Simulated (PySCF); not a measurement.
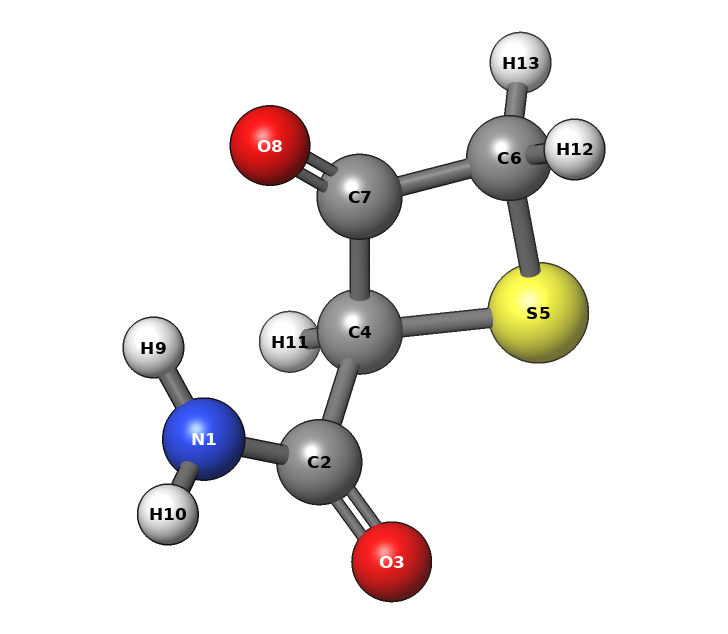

State: charge +1, doublet. Computed geometry: GFN2-xTB optimisation. No frequency run is at hand to confirm it as a minimum. Computed with UKS B3LYP, pcH-1 on C H N O S, non-relativistic (PySCF 2.14.0). Fermi-contact and spin-dipolar terms alone, no spin-orbit part.

Which nucleus has the largest dipolar (anisotropic) hyperfine coupling?

Answer. 33S at S5: principal values −62.9, −58.9, 121.8 MHz.

List the isotropic and dipolar parts for the nuclei with the largest dipolar parts, one of each equivalent set.

| atom | isotope | a_iso (MHz) | dipolar part (MHz) |
| --- | --- | --- | --- |
| S5 | 33S | 18.9 | −62.9, −58.9, 121.8 |
| O3 | 17O | −11.6 | −66.5, 31.3, 35.2 |
| C4 | 13C | −16.8 | −11.3, −10.6, 21.8 |
| O8 | 17O | −2.8 | −17.8, 7.7, 10.1 |
| C2 | 13C | 3.2 | −8.6, −2.8, 11.4 |
| H11 | 1H | 55.5 | −4.7, −4.1, 8.8 |
| H13 | 1H | 59.7 | −3.4, −2.3, 5.7 |
| C6 | 13C | −4.2 | −3.5, −2.1, 5.6 |

The PySCF run behind this (13 atoms in its input) took 88 s (wall time) on one thread of Arm Neoverse V2, with a peak memory of 0.96 GiB. The host was shared with other jobs.
